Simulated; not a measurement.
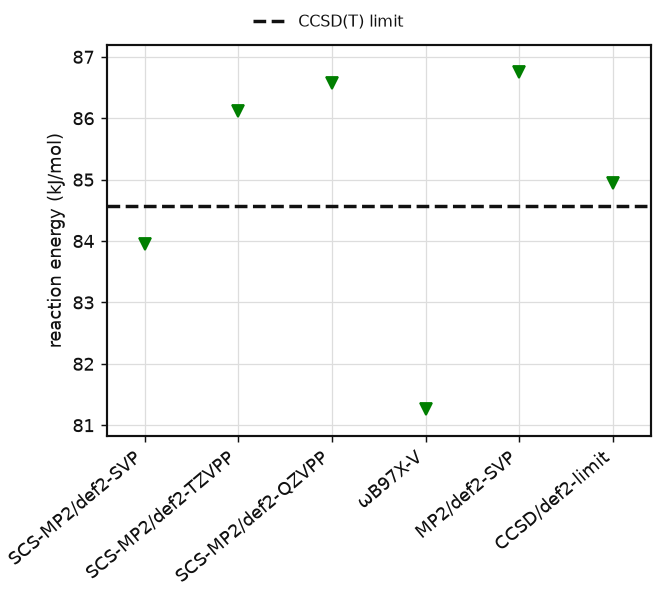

Electronic reaction energy of AlH₃SO ([OH][AlH][SH]) + AlSnH₅O ([OH][SnH2][AlH2]) → Al₂H₄O ([OH][AlH][AlH2]) + SnH₄SO ([OH][SnH2][SH]) (SMILES in brackets) at several levels (functionals in def2-TZVPP unless a basis is named), isolated molecules at PBE0-D4 triple-zeta geometries, minima by their frequencies, no zero-point or thermal terms. The line is frozen-core CCSD(T) at the basis limit (MP2 extrapolated from triple and quadruple zeta, plus CCSD(T) less MP2 in a smaller set). The distance of SCS-MP2/def2-SVP, SCS-MP2/def2-TZVPP, SCS-MP2/def2-QZVPP and MP2/def2-SVP to the limit includes basis error. Core potentials past Kr.

What do zero-point energy and temperature add?

Answer. Zero-point change −0.1 kJ/mol; at 298.15 K and 1 bar the CCSD(T) limit plus thermal terms gives an enthalpy of reaction of 84.3 and a free energy of 85.1 kJ/mol (harmonic PBE0-D4 modes, ideal gas).

What range do the values span, the line included?

Answer. From 81.3 kJ/mol (ωB97X-V) to 86.8 kJ/mol (MP2/def2-SVP).

Note: outer-core shells are correlated without core-valence functions, which makes the correlated values less sure; spin-orbit coupling is left out, and with Sn it can shift these values.
